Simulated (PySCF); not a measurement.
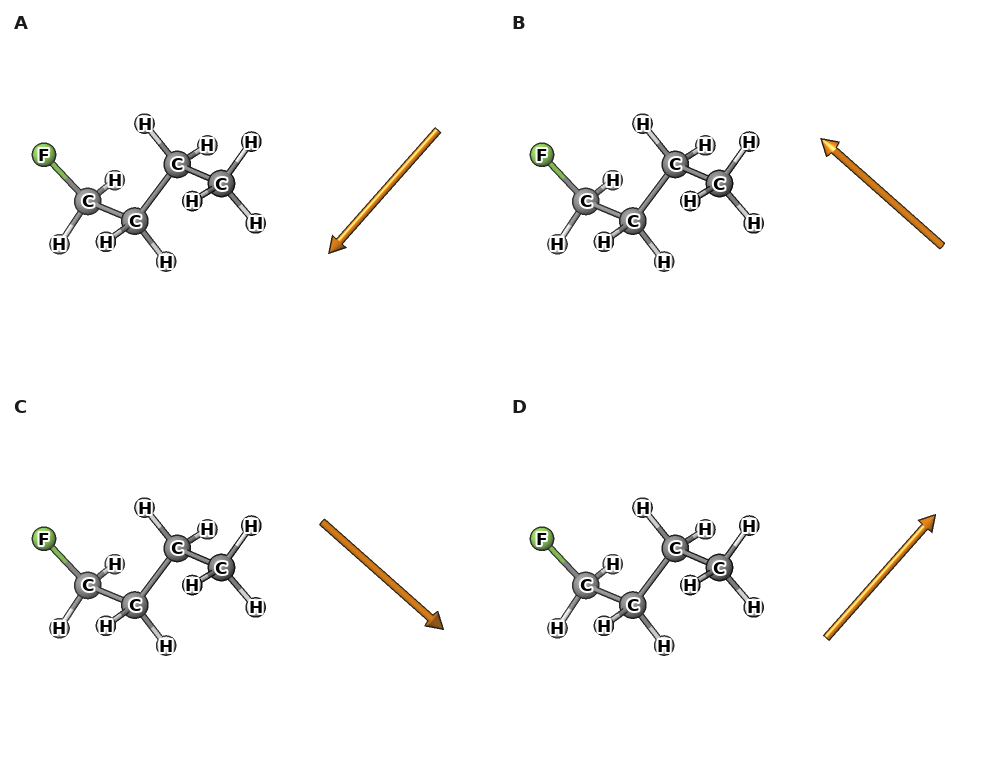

The same molecule four times, each with an arrow. The geometry was computed by an optimisation with PBE0-D3(BJ)/def2-SVP. No frequency run is at hand to confirm it as a minimum. Method: PBE0/aug-cc-pVDZ, gas phase (PySCF 2.14.0).

Which arrow points along the dipole moment, from the negative to the positive end?

C. The dipole moment is 1.72 D.

Cost: the TDDFT PBE0/aug-cc-pVDZ run behind this (14 atoms in its input) took 23 s (wall time) on one thread of Arm Neoverse V2, with a peak memory of 0.83 GiB. The host was shared with other jobs, which can slow a run.
